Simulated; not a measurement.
Run report: Si2H5O, geometry relaxation

- system: Si2H5O, multiplicity 2
- method: HF/3-21G, UHF

The geometry comes from this level: PBE0-D4/def2-TZVP. Figures and captions count atoms from 1; the log counts them from 0 in places.

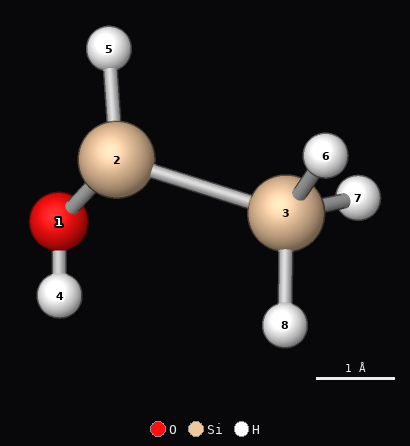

The starting structure (ball-and-stick view, seen at a tilt; atoms are numbered from 1 in the order of the input).

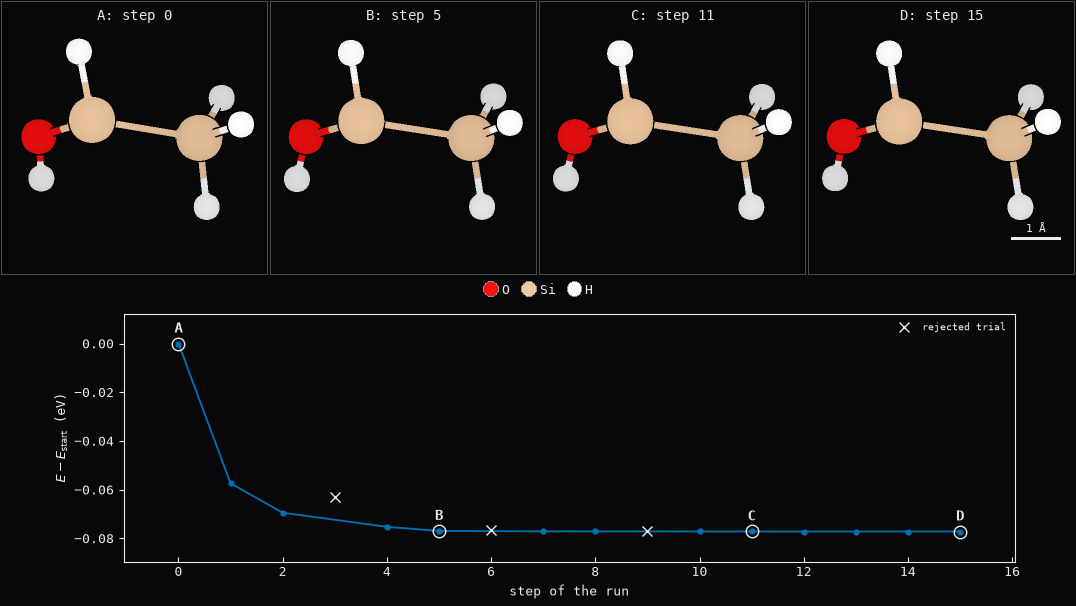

Frames of the relaxation (ball-and-stick view, seen at a tilt) above the curves, on which the letters mark them (the first geometry is step 0 here and step 1 in the log).

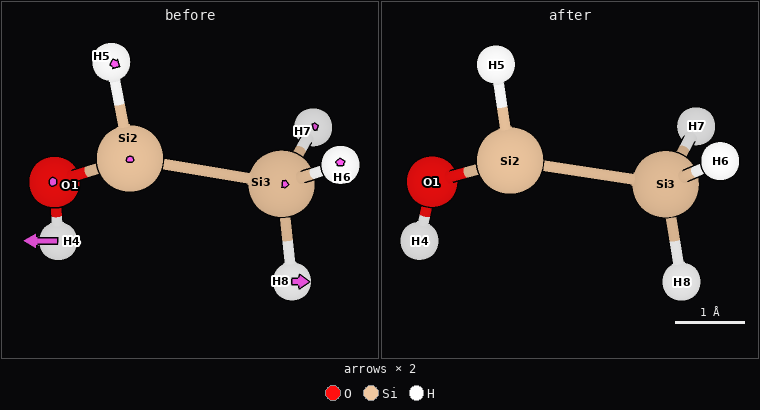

Before (left) and after (right) the relaxation, at one scale (ball-and-stick view, seen at a tilt). The pink arrows give the displacements, magnified 2 times. The atom that moves furthest after the best rigid fit is H4 (0.28 Å). Largest moves by element: H 0.28 Å, Si 0.06 Å, O 0.06 Å. Among the contacts that change: Si2–Si3 2.344 → 2.387 Å, O1–Si2 1.657 → 1.687 Å, Si2–H5 1.490 → 1.484 Å. Among the angles that change: Si2–O1–H4 116.9° → 124.7°, Si3–Si2–H5 113.1° → 110.1°, O1–Si2–Si3 114.2° → 116.3°. After 15 geometry steps the energy has fallen by 0.077 eV. The largest force component goes from 1.2 to 0.00094 eV/Å. The line search rejected the trial steps at points 3, 6, 9 (counted from 0) and went back. (Atoms are counted from 1 in the order of the input.)

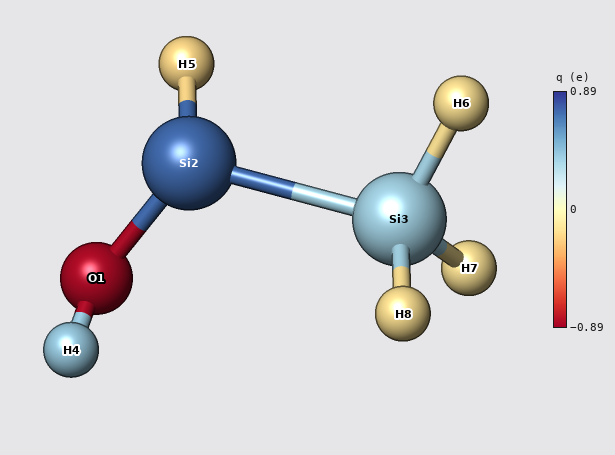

Mulliken charges, as the colour of each atom (ball-and-stick view, seen at a tilt; atoms are numbered from 1 in the order of the input; Mulliken charges depend strongly on the basis). By element: O −0.85, Si +0.37 to +0.73 and H −0.20 to +0.41 e.

These pictures come from the run below.

## Input file
```yaml
crystal:
  periodic: [false, false, false]
  atoms:
    - {symbol: O, position_ang: [-0.929000, 0.938400, -1.717100]}
    - {symbol: Si, position_ang: [0.090400, 1.134000, -0.425000]}
    - {symbol: Si, position_ang: [0.314200, -0.774200, 0.917600]}
    - {symbol: H, position_ang: [-1.805900, 0.598400, -1.530300]}
    - {symbol: H, position_ang: [1.378700, 1.582300, -1.024400]}
    - {symbol: H, position_ang: [1.190000, -0.426800, 2.069000]}
    - {symbol: H, position_ang: [0.883900, -1.960400, 0.216700]}
    - {symbol: H, position_ang: [-1.030200, -1.148700, 1.437600]}
basis:
  gaussian:
    orbitals: 3-21G.json
magnetization:
  spin_polarized: true
  initial_magnetization: 1
hamiltonian:
  xc: hf
relax:
  f_tol: 0.002
output:
  orbitals: {seedname: orbitals}
```

Launch command:
```bash
dft run run.yaml --threads 1 --pin off --max-ram 3480MiB --events-out events.jsonl --progress --plain --runs-dir runs
```

## The program's output
```
The last accepted step is kept in runs//last_step.txt (removed where the run ends without a failure and the disk answers)
Functional definition: HF
  name "HF"
  exchange = exact_x
  correlation = 0
506 factors; integrals over basis functions are off by at most 2.7e-4 eV
mean field evaluation 1: about -17742.9478 eV, gradient 2.1e1 eV
mean field evaluation 2: about -17743.1204 eV, gradient 2.1e1 eV
mean field evaluation 4: about -17745.0509 eV, gradient 1.6e0 eV
mean field evaluation 8: about -17745.0963 eV, gradient 1.9e-1 eV
mean field -17745.09753792 eV, -652.1203064595 hartree, gradient 1.5e-5 eV, S^2 0.754460; 0 other end points of the search recorded, 0 dependent functions left out
the calculation of the forces begins
reference -17745.09753792 eV, -652.1203064595 hartree; 21, 20 occupied and 24, 25 virtual orbitals, 506 factors
relax step   1: F+E_penalty+E_count = -17745.09753792 eV  Δ(F+E_penalty+E_count) = +0.000e0 eV  max|allowed force component| = 1.210e0 eV/Å  Δτ_max = 0.0000 Å  (48 SCF iters, accepted)
these checks for a lower state are left out or cut short: starts, cluster_reference, orbital_swaps, neighbouring_geometries, increment
506 factors; integrals over basis functions are off by at most 2.7e-4 eV
mean field evaluation 16: about -17744.8470 eV, gradient 3.0e0 eV
mean field -17745.15489541 eV, -652.1224143085 hartree, gradient 1.3e-5 eV, S^2 0.754363; 0 other end points of the search recorded, 0 dependent functions left out
[... from here on the field's lines of each further geometry are left out, up to the last ...]
relax step   2: F+E_penalty+E_count = -17745.15489541 eV  Δ(F+E_penalty+E_count) = -5.736e-2 eV  max|allowed force component| = 7.651e-1 eV/Å  Δτ_max = 0.1340 Å  (40 SCF iters, accepted)
relax step   3: F+E_penalty+E_count = -17745.16697072 eV  Δ(F+E_penalty+E_count) = -1.208e-2 eV  max|allowed force component| = 4.383e-1 eV/Å  Δτ_max = 0.0782 Å  (39 SCF iters, accepted)
relax step   4: F+E_penalty+E_count = -17745.16054759 eV  Δ(F+E_penalty+E_count) = +6.423e-3 eV  max|allowed force component| = 3.395e-1 eV/Å  Δτ_max = 0.1385 Å  (42 SCF iters, rejected (line search))
relax step   5: F+E_penalty+E_count = -17745.17278113 eV  Δ(F+E_penalty+E_count) = -5.810e-3 eV  max|allowed force component| = 1.419e-1 eV/Å  Δτ_max = 0.0675 Å  (39 SCF iters, accepted)
relax step   6: F+E_penalty+E_count = -17745.17446330 eV  Δ(F+E_penalty+E_count) = -1.682e-3 eV  max|allowed force component| = 2.190e-2 eV/Å  Δτ_max = 0.0235 Å  (43 SCF iters, accepted)
relax step   7: F+E_penalty+E_count = -17745.17427562 eV  Δ(F+E_penalty+E_count) = +1.877e-4 eV  max|allowed force component| = 4.222e-2 eV/Å  Δτ_max = 0.0144 Å  (41 SCF iters, rejected (line search))
relax step   8: F+E_penalty+E_count = -17745.17462747 eV  Δ(F+E_penalty+E_count) = -1.642e-4 eV  max|allowed force component| = 1.216e-2 eV/Å  Δτ_max = 0.0070 Å  (43 SCF iters, accepted)
relax step   9: F+E_penalty+E_count = -17745.17465508 eV  Δ(F+E_penalty+E_count) = -2.761e-5 eV  max|allowed force component| = 4.812e-3 eV/Å  Δτ_max = 0.0048 Å  (41 SCF iters, accepted)
relax step  10: F+E_penalty+E_count = -17745.17458574 eV  Δ(F+E_penalty+E_count) = +6.934e-5 eV  max|allowed force component| = 2.560e-2 eV/Å  Δτ_max = 0.0092 Å  (41 SCF iters, rejected (line search))
relax step  11: F+E_penalty+E_count = -17745.17467467 eV  Δ(F+E_penalty+E_count) = -1.959e-5 eV  max|allowed force component| = 2.562e-3 eV/Å  Δτ_max = 0.0046 Å  (42 SCF iters, accepted)
relax step  12: F+E_penalty+E_count = -17745.17468335 eV  Δ(F+E_penalty+E_count) = -8.674e-6 eV  max|allowed force component| = 1.684e-3 eV/Å  Δτ_max = 0.0042 Å  (43 SCF iters, accepted)
relax step  13: F+E_penalty+E_count = -17745.17469540 eV  Δ(F+E_penalty+E_count) = -1.205e-5 eV  max|allowed force component| = 2.093e-3 eV/Å  Δτ_max = 0.0093 Å  (41 SCF iters, accepted)
relax step  14: F+E_penalty+E_count = -17745.17469600 eV  Δ(F+E_penalty+E_count) = -6.046e-7 eV  max|allowed force component| = 3.820e-3 eV/Å  Δτ_max = 0.0019 Å  (42 SCF iters, accepted)
relax step  15: F+E_penalty+E_count = -17745.17469701 eV  Δ(F+E_penalty+E_count) = -1.008e-6 eV  max|allowed force component| = 2.586e-3 eV/Å  Δτ_max = 0.0008 Å  (42 SCF iters, accepted)
the calculation of the forces begins
reference -17745.17469729 eV, -652.1231420142 hartree; 21, 20 occupied and 24, 25 virtual orbitals, 506 factors
relax step  16: F+E_penalty+E_count = -17745.17469729 eV  Δ(F+E_penalty+E_count) = -2.814e-7 eV  max|allowed force component| = 9.389e-4 eV/Å  Δτ_max = 0.0003 Å  (42 SCF iters, accepted)
506 factors; integrals over basis functions are off by at most 2.7e-4 eV
mean field evaluation 160: about -17743.0305 eV, gradient 2.1e1 eV
mean field -17745.17469729 eV, -652.1231420141 hartree, gradient 1.4e-5 eV, S^2 0.754338; 1 other end points of the search recorded, 0 dependent functions left out
the calculation of the forces begins
reference -17745.17469729 eV, -652.1231420141 hartree; 21, 20 occupied and 24, 25 virtual orbitals, 506 factors
Total energy: -17745.17469729 eV, -652.1231420141 hartree
Atom 0 at    -0.949616     0.926007    -1.768466 Å, force     0.000029    -0.000424     0.000022 eV/Å
Atom 1 at     0.054113     1.109988    -0.425489 Å, force    -0.000510     0.000939     0.000530 eV/Å
Atom 2 at     0.328836    -0.814361     0.960234 Å, force     0.000062    -0.000264    -0.000357 eV/Å
Atom 3 at    -1.897062     0.770206    -1.725334 Å, force     0.000148     0.000097    -0.000059 eV/Å
Atom 4 at     1.369961     1.550079    -0.952482 Å, force     0.000138    -0.000341    -0.000166 eV/Å
Atom 5 at     1.246607    -0.404583     2.056956 Å, force    -0.000035     0.000020    -0.000023 eV/Å
Atom 6 at     0.915712    -1.980779     0.244755 Å, force    -0.000006    -0.000110     0.000184 eV/Å
Atom 7 at    -0.976450    -1.213557     1.553925 Å, force     0.000174     0.000084    -0.000131 eV/Å
Dipole moment:    -0.284971     0.018956     0.219901 e Å
```

## Trajectory as extended XYZ (Å, eV, eV/Å), 16 frames, from step=1 to step=16
```
8
Properties=species:S:1:pos:R:3:forces:R:3 step=1 energy=-17745.09754
O    -0.9290    0.9384   -1.7171   -0.8280  -0.2484  -0.5798
Si    0.0904    1.1340   -0.4250    1.2100   0.6624   0.5523
Si    0.3142   -0.7742    0.9176    0.0939  -0.3867   0.2637
H    -1.8059    0.5984   -1.5303   -0.4417  -0.0364  -0.4265
H     1.3787    1.5823   -1.0244   -0.0183  -0.0417   0.1904
H     1.1900   -0.4268    2.0690   -0.0086   0.0150  -0.0150
H     0.8839   -1.9604    0.2167    0.0099   0.0391  -0.0119
H    -1.0302   -1.1487    1.4376   -0.0171  -0.0033   0.0268
8
Properties=species:S:1:pos:R:3:forces:R:3 step=2 energy=-17745.15489
O    -0.9486    0.9193   -1.7546   -0.7651  -0.1993  -0.0251
Si    0.0818    1.1278   -0.4448    0.4933   0.1584   0.3297
Si    0.3313   -0.7922    0.9414   -0.0531  -0.0890   0.0363
H    -1.8793    0.6906   -1.5941    0.3489   0.1177  -0.3245
H     1.3953    1.5596   -0.9911   -0.0567  -0.0106  -0.0124
H     1.2021   -0.4245    2.0898    0.0065   0.0279  -0.0309
H     0.9196   -1.9625    0.2309    0.0048   0.0182   0.0144
H    -1.0100   -1.1750    1.4666    0.0214  -0.0232   0.0125
8
Properties=species:S:1:pos:R:3:forces:R:3 step=3 energy=-17745.16697
O    -0.9490    0.9115   -1.7642   -0.4383  -0.0365   0.2170
Si    0.0825    1.1236   -0.4383   -0.0232  -0.0724  -0.0387
Si    0.3243   -0.8081    0.9523    0.0223   0.0348  -0.0019
H    -1.8988    0.7512   -1.6396    0.4116   0.0718  -0.1786
H     1.3911    1.5536   -0.9907    0.0017  -0.0175   0.0027
H     1.2088   -0.4014    2.0772   -0.0042  -0.0225   0.0094
H     0.9324   -1.9695    0.2458    0.0039   0.0106   0.0028
H    -0.9993   -1.2179    1.5015    0.0263   0.0317  -0.0127
8
Properties=species:S:1:pos:R:3:forces:R:3 step=4 energy=-17745.16055 accepted=F
O    -0.9697    0.9664   -1.7991    0.0625  -0.1582   0.1423
Si    0.0493    1.0500   -0.4521   -0.0296   0.3395   0.0349
Si    0.3402   -0.8320    0.9744   -0.0631  -0.1193  -0.1432
H    -1.9225    0.8506   -1.7329    0.0035   0.0029  -0.0416
H     1.3621    1.5250   -0.9562   -0.0042  -0.0612  -0.0301
H     1.2315   -0.3745    2.0717    0.0127   0.0354  -0.0050
H     0.9658   -1.9922    0.2848    0.0173  -0.0434   0.0327
H    -0.9645   -1.2504    1.5536    0.0008   0.0043   0.0100
8
Properties=species:S:1:pos:R:3:forces:R:3 step=5 energy=-17745.17278
O    -0.9557    0.9178   -1.7728   -0.1357  -0.0057   0.1419
Si    0.0627    1.1026   -0.4352    0.0078  -0.0031  -0.0590
Si    0.3319   -0.8150    0.9579   -0.0121  -0.0087  -0.0097
H    -1.9092    0.7993   -1.6856    0.1286   0.0077  -0.0862
H     1.3772    1.5329   -0.9720    0.0074   0.0085  -0.0089
H     1.2212   -0.3926    2.0719    0.0025   0.0025   0.0169
H     0.9480   -1.9769    0.2602   -0.0025   0.0020  -0.0069
H    -0.9840   -1.2251    1.5197    0.0040  -0.0031   0.0120
8
Properties=species:S:1:pos:R:3:forces:R:3 step=6 energy=-17745.17446
O    -0.9549    0.9229   -1.7670   -0.0128  -0.0025   0.0172
Si    0.0610    1.1040   -0.4321    0.0219   0.0213  -0.0013
Si    0.3311   -0.8163    0.9594   -0.0010   0.0039   0.0021
H    -1.9053    0.7905   -1.7070    0.0015  -0.0033  -0.0200
H     1.3747    1.5418   -0.9695   -0.0168  -0.0144   0.0088
H     1.2283   -0.3979    2.0695    0.0091  -0.0009  -0.0016
H     0.9362   -1.9791    0.2541    0.0025  -0.0049   0.0008
H    -0.9791   -1.2230    1.5367   -0.0044   0.0008  -0.0059
8
Properties=species:S:1:pos:R:3:forces:R:3 step=7 energy=-17745.17428 accepted=F
O    -0.9539    0.9196   -1.7659   -0.0204   0.0158   0.0099
Si    0.0557    1.1083   -0.4279    0.0422  -0.0252  -0.0111
Si    0.3310   -0.8141    0.9584   -0.0229   0.0174   0.0184
H    -1.9050    0.7913   -1.7109   -0.0037  -0.0069  -0.0189
H     1.3751    1.5295   -0.9620   -0.0063   0.0202  -0.0040
H     1.2308   -0.3947    2.0657    0.0105  -0.0065   0.0063
H     0.9362   -1.9744    0.2494    0.0032  -0.0051  -0.0042
H    -0.9778   -1.2225    1.5374   -0.0026  -0.0098   0.0036
8
Properties=species:S:1:pos:R:3:forces:R:3 step=8 energy=-17745.17463
O    -0.9549    0.9244   -1.7654   -0.0079   0.0011   0.0029
Si    0.0592    1.1064   -0.4297    0.0122   0.0040  -0.0029
Si    0.3308   -0.8155    0.9599   -0.0008   0.0060   0.0032
H    -1.9049    0.7876   -1.7134    0.0053  -0.0022  -0.0045
H     1.3740    1.5396   -0.9665   -0.0099  -0.0045   0.0050
H     1.2327   -0.3989    2.0672    0.0010  -0.0012  -0.0004
H     0.9341   -1.9785    0.2532    0.0005  -0.0034  -0.0029
H    -0.9789   -1.2220    1.5387   -0.0003   0.0002  -0.0003
8
Properties=species:S:1:pos:R:3:forces:R:3 step=9 energy=-17745.17465
O    -0.9546    0.9258   -1.7645   -0.0019   0.0015  -0.0036
Si    0.0588    1.1079   -0.4287    0.0048  -0.0012  -0.0002
Si    0.3306   -0.8149    0.9601   -0.0006   0.0047   0.0028
H    -1.9039    0.7833   -1.7154    0.0026  -0.0015   0.0016
H     1.3739    1.5396   -0.9653   -0.0047  -0.0007   0.0024
H     1.2345   -0.4001    2.0665   -0.0007  -0.0012  -0.0016
H     0.9317   -1.9780    0.2515   -0.0003  -0.0017  -0.0018
H    -0.9789   -1.2207    1.5399    0.0007   0.0000   0.0005
8
Properties=species:S:1:pos:R:3:forces:R:3 step=10 energy=-17745.17459 accepted=F
O    -0.9536    0.9303   -1.7678    0.0134  -0.0122   0.0078
Si    0.0575    1.1064   -0.4289   -0.0128   0.0256   0.0091
Si    0.3302   -0.8148    0.9615   -0.0009  -0.0113  -0.0159
H    -1.9011    0.7761   -1.7202   -0.0019   0.0008   0.0006
H     1.3719    1.5452   -0.9601    0.0020  -0.0070  -0.0030
H     1.2403   -0.4034    2.0639    0.0003   0.0054  -0.0032
H     0.9246   -1.9792    0.2489   -0.0001  -0.0030   0.0048
H    -0.9777   -1.2177    1.5469    0.0001   0.0016  -0.0001
8
Properties=species:S:1:pos:R:3:forces:R:3 step=11 energy=-17745.17467
O    -0.9536    0.9264   -1.7655   -0.0004   0.0002  -0.0026
Si    0.0579    1.1083   -0.4281    0.0006   0.0002   0.0023
Si    0.3302   -0.8147    0.9600   -0.0004   0.0015   0.0002
H    -1.9022    0.7796   -1.7175    0.0023  -0.0007   0.0010
H     1.3731    1.5423   -0.9620   -0.0021  -0.0006  -0.0001
H     1.2374   -0.4011    2.0641   -0.0001  -0.0007  -0.0007
H     0.9277   -1.9790    0.2500    0.0001  -0.0004  -0.0010
H    -0.9784   -1.2189    1.5431   -0.0001   0.0005   0.0009
8
Properties=species:S:1:pos:R:3:forces:R:3 step=12 energy=-17745.17468
O    -0.9523    0.9255   -1.7668   -0.0005   0.0008  -0.0011
Si    0.0564    1.1083   -0.4274    0.0005  -0.0003   0.0006
Si    0.3299   -0.8149    0.9602   -0.0007   0.0008   0.0000
H    -1.9010    0.7788   -1.7206    0.0017  -0.0012   0.0007
H     1.3717    1.5447   -0.9589   -0.0011  -0.0004   0.0001
H     1.2403   -0.4017    2.0618    0.0001  -0.0007  -0.0001
H     0.9245   -1.9800    0.2489    0.0000   0.0005  -0.0008
H    -0.9774   -1.2177    1.5468    0.0000   0.0006   0.0006
8
Properties=species:S:1:pos:R:3:forces:R:3 step=13 energy=-17745.17470
O    -0.9498    0.9253   -1.7684   -0.0014  -0.0002  -0.0006
Si    0.0541    1.1097   -0.4256   -0.0018   0.0005   0.0021
Si    0.3290   -0.8143    0.9605    0.0003  -0.0014  -0.0017
H    -1.8976    0.7715   -1.7254    0.0020  -0.0001   0.0005
H     1.3699    1.5493   -0.9527    0.0021   0.0010  -0.0015
H     1.2463   -0.4047    2.0577   -0.0001   0.0007  -0.0006
H     0.9167   -1.9802    0.2446   -0.0017   0.0007   0.0021
H    -0.9765   -1.2136    1.5536    0.0007  -0.0011  -0.0004
8
Properties=species:S:1:pos:R:3:forces:R:3 step=14 energy=-17745.17470
O    -0.9494    0.9259   -1.7685   -0.0007   0.0000  -0.0012
Si    0.0540    1.1101   -0.4254   -0.0038  -0.0005   0.0007
Si    0.3287   -0.8143    0.9602    0.0017  -0.0025   0.0002
H    -1.8969    0.7701   -1.7260    0.0013   0.0002   0.0010
H     1.3697    1.5506   -0.9522    0.0020  -0.0002  -0.0003
H     1.2470   -0.4046    2.0565   -0.0002  -0.0002   0.0001
H     0.9151   -1.9812    0.2448    0.0001   0.0016   0.0000
H    -0.9762   -1.2137    1.5546   -0.0003   0.0016  -0.0003
8
Properties=species:S:1:pos:R:3:forces:R:3 step=15 energy=-17745.17470
O    -0.9494    0.9258   -1.7686   -0.0021  -0.0002  -0.0002
Si    0.0539    1.1101   -0.4254    0.0026   0.0002   0.0008
Si    0.3288   -0.8143    0.9601   -0.0002  -0.0005   0.0005
H    -1.8969    0.7700   -1.7252   -0.0001   0.0000  -0.0012
H     1.3699    1.5501   -0.9523   -0.0001   0.0002   0.0002
H     1.2468   -0.4046    2.0568   -0.0002   0.0000  -0.0001
H     0.9155   -1.9808    0.2447    0.0000   0.0004  -0.0001
H    -0.9764   -1.2134    1.5540    0.0001  -0.0001   0.0001
8
Properties=species:S:1:pos:R:3:forces:R:3 step=16 energy=-17745.17470
O    -0.9496    0.9260   -1.7685    0.0000  -0.0004   0.0000
Si    0.0541    1.1100   -0.4255   -0.0005   0.0009   0.0005
Si    0.3288   -0.8144    0.9602    0.0001  -0.0003  -0.0004
H    -1.8971    0.7702   -1.7253    0.0001   0.0001  -0.0001
H     1.3700    1.5501   -0.9525    0.0001  -0.0003  -0.0002
H     1.2466   -0.4046    2.0570    0.0000   0.0000   0.0000
H     0.9157   -1.9808    0.2448    0.0000  -0.0001   0.0002
H    -0.9765   -1.2136    1.5539    0.0002   0.0001  -0.0001
```

## Key numbers

| quantity | value |
| --- | --- |
| outcome | converged |
| total energy | −652.123142 hartree |
| basis functions | 45 |
| largest force | 0.001 eV/Å |
| ⟨S²⟩ | 0.754 |
| SCF solution under orbital rotations | stable |
| HOMO (either spin) | −8.27 eV |
| LUMO (either spin) | 1.09 eV |
| dipole moment | 1.73 D |
| hardware | 1 thread of Arm Neoverse V2, 24 GiB of memory available, shared host |
| wall time | 6.9 s |
| peak memory | 0.097 GiB |
